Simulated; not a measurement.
# 3-layer 1T-ZrS2 (AA) in a perpendicular field, part 3 of 3

Aim: how the 3-layer 1T-ZrS2 (AA) screens a field along its normal, and what the field does to its bands. A positive field points along +c.

Plane-wave DFT, PBE-D3(BJ), built-in PAW.

So far, gap along the path (eV): step 3 (single point, field 0, start network) 0.973; step 6 (field 0.1 V/Å) 0.879; step 7 (field -0.1 V/Å) 0.879; step 8 (field 0.2 V/Å) 0.719; step 9 (field -0.2 V/Å) 0.719.

## (10) Atoms held, field 0.3 V/Å

File input.yaml:

```yaml
crystal:
  lattice:
    - [3.6393125008, 0.0, 0.0]
    - [-1.8196562504, 3.151737078, 0.0]
    - [0.0, 0.0, 32.3834526871]
  atoms:
    - { symbol: S, position: [0.6666666667, 0.3333333333, 0.2779197168] }
    - { symbol: Zr, position: [0.0, 0.0, 0.3230807365] }
    - { symbol: S, position: [0.3333333333, 0.6666666667, 0.3681475581] }
    - { symbol: S, position: [0.6666666667, 0.3333333333, 0.4549555507] }
    - { symbol: Zr, position: [0.0, 0.0, 0.5] }
    - { symbol: S, position: [0.3333333333, 0.6666666667, 0.5450444493] }
    - { symbol: S, position: [0.6666666667, 0.3333333333, 0.6318524419] }
    - { symbol: Zr, position: [0.0, 0.0, 0.6769192635] }
    - { symbol: S, position: [0.3333333333, 0.6666666667, 0.7220802832] }
kpoints:
  mp_grid: { grid: [18, 18, 1] }
  band_path:
    path: [[0, 0, 0], [0.5, 0, 0], [0.33333333, 0.33333333, 0], [0, 0, 0]]
    npoints: 16
hamiltonian:
  xc: pbe
  dispersion: d3bj
scf:
  occupations: { method: fermi_dirac, width: 0.02585 }
  convergence: { dr2_threshold: 1.0e-10 }
efield:
  axis: 3
  dipole_correction: true
  ramp_position: 0.9592
  ramp_width: 0.0816
  amplitude: 0.3
output:
  write_potential: true
  write_density: true
  volumetric_format: npy
```

Command:

```console
$ dft run input.yaml --threads 4 --pin off --max-ram 8192MiB --backend cpu --events-out ev --progress --plain --runs-dir out
```

Numbers of over 12 decimals in the logs are rounded to 6 here.

The log of the run:

```text
[...]
Crystal: 9 atoms, lattice volume = 371.443 Å³
Basis set: ecut = 420 eV, 7153 PW (Γ)
Bands: 45, of which v1, the nominal top of the filled ones, is band 36 counted from 1 (35 counted from 0)
Symmetry: 6 space group operations
k-points: 37 of 324 (time reversal used)
[...]
k-point 0: bands = [... 32 lower, 0.8821, 0.9279, 1.1996, 1.1996, 2.3554, 2.3554, 2.6111, 2.6111, ... 5 higher]
  k-point 1: bands = [... 32 lower, 0.7837, 0.9171, 1.0124, 1.1011, 2.3993, 2.4757, 2.6552, 2.7308, ... 5 higher]
  k-point 2: bands = [... 32 lower, 0.4918, 0.5592, 0.8767, 1.0076, 2.4194, 2.6760, 2.7610, 2.9610, ... 5 higher]
  k-point 36: bands = [... 32 lower, -0.6793, -0.6596, -0.5839, -0.3057, 3.1250, 3.3806, 3.6717, 3.7857, ... 5 higher]
[key lines of the parts left out:]
SCF converged after 15 iterations
Free energy (F): -17980.738174 eV
Fermi energy:    1.461138 eV
Dipole field:    D = 0.133591 V/Å  (p = 0.274226 e·Å, saw-weighted, corrected)
```

Run time: 25 s. Hardware: 4 threads of Intel Xeon Platinum 8488C (Sapphire Rapids), shared host; peak memory 1.1 GiB.

The dipole is 0.274 e·Å, and the gap 0.548 eV.

## (11) Single point, field -0.3 V/Å

Edit input.yaml of step 10 so:

```diff
@@ -31,3 +31,3 @@
   ramp_width: 0.0816
-  amplitude: 0.3
+  amplitude: -0.3
 output:
```

The log of the run:

```text
[...]
Crystal: 9 atoms, lattice volume = 371.443 Å³
Basis set: ecut = 420 eV, 7153 PW (Γ)
Bands: 45, of which v1, the nominal top of the filled ones, is band 36 counted from 1 (35 counted from 0)
Symmetry: 6 space group operations
k-points: 37 of 324 (time reversal used)
[...]
k-point 0: bands = [... 32 lower, 0.8821, 0.9279, 1.1996, 1.1996, 2.3554, 2.3554, 2.6111, 2.6111, ... 5 higher]
  k-point 1: bands = [... 32 lower, 0.7837, 0.9171, 1.0124, 1.1011, 2.3993, 2.4757, 2.6552, 2.7308, ... 5 higher]
  k-point 2: bands = [... 32 lower, 0.4918, 0.5592, 0.8767, 1.0076, 2.4194, 2.6760, 2.7610, 2.9610, ... 5 higher]
  k-point 36: bands = [... 32 lower, -0.6793, -0.6596, -0.5839, -0.3057, 3.1250, 3.3806, 3.6717, 3.7857, ... 5 higher]
[key lines of the parts left out:]
SCF converged after 15 iterations
Free energy (F): -17980.738174 eV
Fermi energy:    1.461138 eV
Dipole field:    D = -0.133591 V/Å  (p = -0.274226 e·Å, saw-weighted, corrected)
```

The job ended after 25 s (4 threads; peak memory 1.1 GiB; 96 s of CPU time).

The dipole is -0.274 e·Å, and the gap 0.548 eV.

## (12) Atoms held, field 0.4 V/Å

Edit input.yaml of step 11 so:

```diff
@@ -29,5 +29,5 @@
   dipole_correction: true
-  ramp_position: 0.9592
-  ramp_width: 0.0816
-  amplitude: -0.3
+  ramp_position: 0.9305
+  ramp_width: 0.139
+  amplitude: 0.4
 output:
```

The log of the run:

```text
[...]
Crystal: 9 atoms, lattice volume = 371.443 Å³
Basis set: ecut = 420 eV, 7153 PW (Γ)
Bands: 45, of which v1, the nominal top of the filled ones, is band 36 counted from 1 (35 counted from 0)
Symmetry: 6 space group operations
k-points: 37 of 324 (time reversal used)
[...]
k-point 0: bands = [... 32 lower, 0.8789, 0.9594, 1.2850, 1.2850, 2.2660, 2.2660, 2.6094, 2.6094, ... 5 higher]
  k-point 1: bands = [... 32 lower, 0.7804, 0.9661, 1.0815, 1.1861, 2.3098, 2.3862, 2.6534, 2.7291, ... 5 higher]
  k-point 2: bands = [... 32 lower, 0.5440, 0.5557, 0.9612, 1.0491, 2.3299, 2.6714, 2.6741, 3.0129, ... 5 higher]
  k-point 36: bands = [... 32 lower, -0.6851, -0.5919, -0.4906, -0.2364, 3.0363, 3.3787, 3.7046, 3.7280, ... 5 higher]
[key lines of the parts left out:]
SCF converged after 15 iterations
Free energy (F): -17980.770177 eV
Fermi energy:    1.460157 eV
Dipole field:    D = 0.178243 V/Å  (p = 0.365884 e·Å, saw-weighted, corrected)
```

Elapsed: 24 s, on 4 threads; peak memory 1.1 GiB; 94 s of CPU time.

The dipole is 0.366 e·Å, and the gap 0.376 eV.

## (13) Atoms held, field -0.4 V/Å

Edit input.yaml of step 12 so:

```diff
@@ -31,3 +31,3 @@
   ramp_width: 0.139
-  amplitude: 0.4
+  amplitude: -0.4
 output:
```

The log of the run:

```text
[...]
Crystal: 9 atoms, lattice volume = 371.443 Å³
Basis set: ecut = 420 eV, 7153 PW (Γ)
Bands: 45, of which v1, the nominal top of the filled ones, is band 36 counted from 1 (35 counted from 0)
Symmetry: 6 space group operations
k-points: 37 of 324 (time reversal used)
[...]
k-point 0: bands = [... 32 lower, 0.8789, 0.9594, 1.2850, 1.2850, 2.2660, 2.2660, 2.6094, 2.6094, ... 5 higher]
  k-point 1: bands = [... 32 lower, 0.7804, 0.9661, 1.0815, 1.1861, 2.3098, 2.3862, 2.6534, 2.7291, ... 5 higher]
  k-point 2: bands = [... 32 lower, 0.5440, 0.5557, 0.9612, 1.0491, 2.3299, 2.6714, 2.6741, 3.0129, ... 5 higher]
  k-point 36: bands = [... 32 lower, -0.6851, -0.5919, -0.4906, -0.2364, 3.0363, 3.3787, 3.7046, 3.7280, ... 5 higher]
[key lines of the parts left out:]
SCF converged after 15 iterations
Free energy (F): -17980.770177 eV
Fermi energy:    1.460157 eV
Dipole field:    D = -0.178243 V/Å  (p = -0.365885 e·Å, saw-weighted, corrected)
```

Wall time 28 s (4 threads); peak memory 1.1 GiB.

The dipole is -0.366 e·Å, and the gap 0.376 eV.

## (14) Response, atoms held

This step: plane-wave DFT, PBE-D3(BJ), built-in PAW; response to a field along the normal, atoms held.

The dipoles give the slope, and the difference of two potentials shows where the field is screened.

This step gave:

```
equivalent conductor thickness p/(ε₀AE) : 14.41 Å
distance between the outer atoms        : 14.38 Å
```

The dipole of the cell by applied field:

| applied field (V/Å) | dipole of the cell (e·Å) |
| --- | --- |
| -0.400 | -0.366 |
| -0.300 | -0.274 |
| -0.200 | -0.183 |
| -0.100 | -0.0913 |
| -0.050 | -0.0457 |
| 0.000 | 0 |
| 0.050 | 0.0457 |
| 0.100 | 0.0913 |
| 0.200 | 0.183 |
| 0.300 | 0.274 |
| 0.400 | 0.366 |

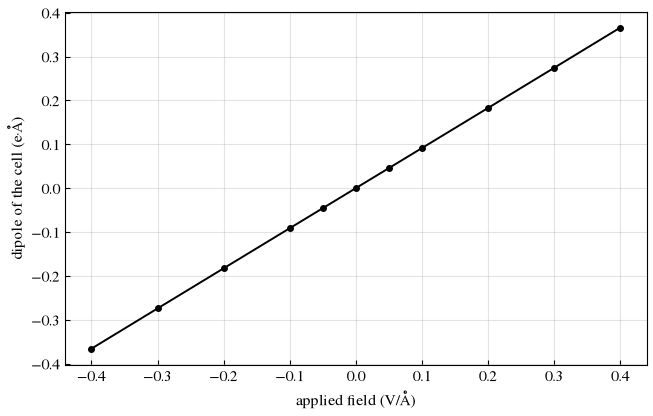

Dipole of the cell, plotted against applied field.

Local field over the applied field, running mean. From the potentials at -0.05 and 0.05 V/Å; running mean over 2.8 Å. Table of local field over applied field by z:

| z (Å) | local field over applied field |
| --- | --- |
| 5 | 0.997 |
| 6 | 0.972 |
| 7 | 0.823 |
| 8 | 0.514 |
| 9 | 0.213 |
| 10 | 0.0666 |
| 11 | 0.0648 |
| 12 | 0.170 |
| 13 | 0.264 |
| 14 | 0.246 |
| 15 | 0.122 |
| 16 | 0.0490 |
| 17 | 0.0792 |
| 18 | 0.205 |
| 19 | 0.269 |
| 20 | 0.219 |
| 21 | 0.0935 |
| 22 | 0.0552 |
| 23 | 0.133 |
| 24 | 0.389 |
| 25 | 0.713 |
| 26 | 0.939 |
| 27 | 0.993 |
| 28 | 0.999 |

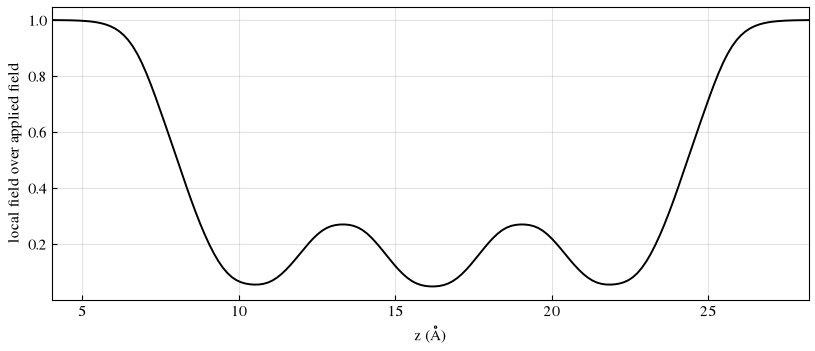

Local field over applied field against z.

The induced electron density oscillates, so the rows of the table below give means over windows of 2.88 Å about each position, cut where the curve ends. Its maxima inside the range that stand out by 2 % of the span (Å: e/Å³ per V/Å): 8.1: 0.00378, 10.9: 5.3e-4, 14.0: 0.00245, 16.7: 5.0e-4, 19.7: 0.00247, 22.5: 5.7e-4. Its minima: 9.9: -5.7e-4, 12.7: -0.00247, 15.7: -5.0e-4, 18.4: -0.00245, 21.4: -5.3e-4, 24.3: -0.00378.

Electrons, planar mean, per unit field. Table of induced electron density by z; means over each step:

| z (Å) | induced electron density (e/Å³ per V/Å) |
| --- | --- |
| 5.47 | 1.1e-4 |
| 8.35 | 0.00173 |
| 11.23 | -4.7e-4 |
| 14.11 | 4.8e-4 |
| 16.99 | -5.1e-4 |
| 19.87 | 5.0e-4 |
| 22.75 | -7.0e-4 |
| 25.63 | -0.00114 |

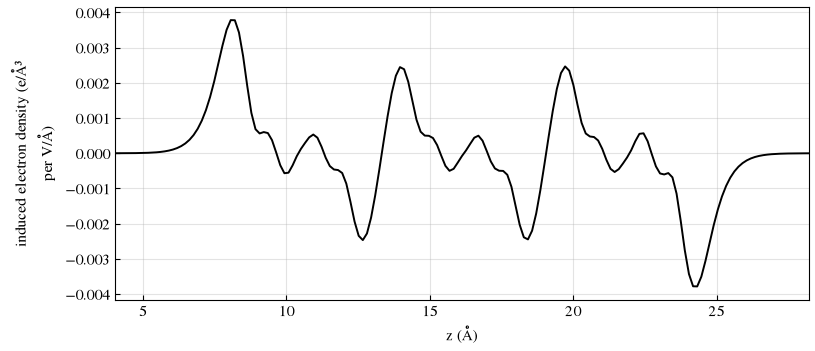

Induced electron density against z.

The smaller of the gaps on the path and on the k-mesh, counted as 0 under 0.03 eV. Gap against applied field:

| applied field (V/Å) | gap (eV) |
| --- | --- |
| -0.400 | 0.376 |
| -0.300 | 0.548 |
| -0.200 | 0.719 |
| -0.100 | 0.879 |
| -0.050 | 0.943 |
| 0.000 | 0.973 |
| 0.050 | 0.943 |
| 0.100 | 0.879 |
| 0.200 | 0.719 |
| 0.300 | 0.548 |
| 0.400 | 0.376 |

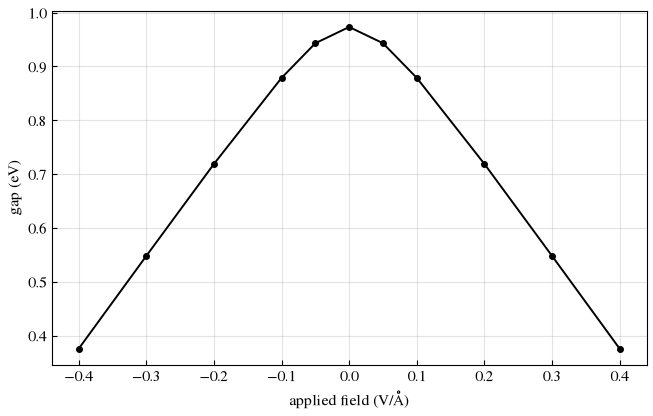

Gap against applied field.

By hand: between -0.05 and 0.05 V/Å the dipole changes by 0.09134 e·Å, a slope of 0.9134 e·Å²/V. A perfect conductor of thickness t has p = ε₀AEt, so t = 180.95 × 0.9134 / 11.470 = 14.41 Å (e/ε₀ = 180.95 V·Å, A in Å²).

The induced dipole is that of a conductor 14.41 Å thick.

## (15) Outcome

```yaml
gap_without_field: 0.973 eV
ionisation_energy_upper_face: 6.37 eV
electron_affinity_upper_face: 5.40 eV
equivalent_conductor_thickness_atoms_held: 14.4 Å
```

The induced dipole equals that of a perfect conductor 14.41 Å thick, while the outer atoms lie 14.38 Å apart; an out-of-plane ε follows only once a thickness t is chosen, by 1 − 1/ε = 14.41 Å / t. The gap goes from 0.97 eV to 0.38 eV at -0.4 V/Å. With the field reversed the gap is 0.38 eV at 0.4 V/Å. Semilocal functionals give gaps that are too small, and excitons are not included. Spin-orbit coupling is left out.

[Logs are printed without paths, hosts, clocks, repeated set-up lines and the standing remarks that a program may print on its own settings, such as how far it seeks lower states.]

[Hosts, paths, dates, database ids (printed as entryN), source tags and the programs' standing remarks are cut or masked in the printed files.]

[Maps of the electrostatic potential energy from the program leave out the sawtooth potential of an applied field or a dipole correction, so their vacuum need not be flat; planar profiles and work functions include it.]
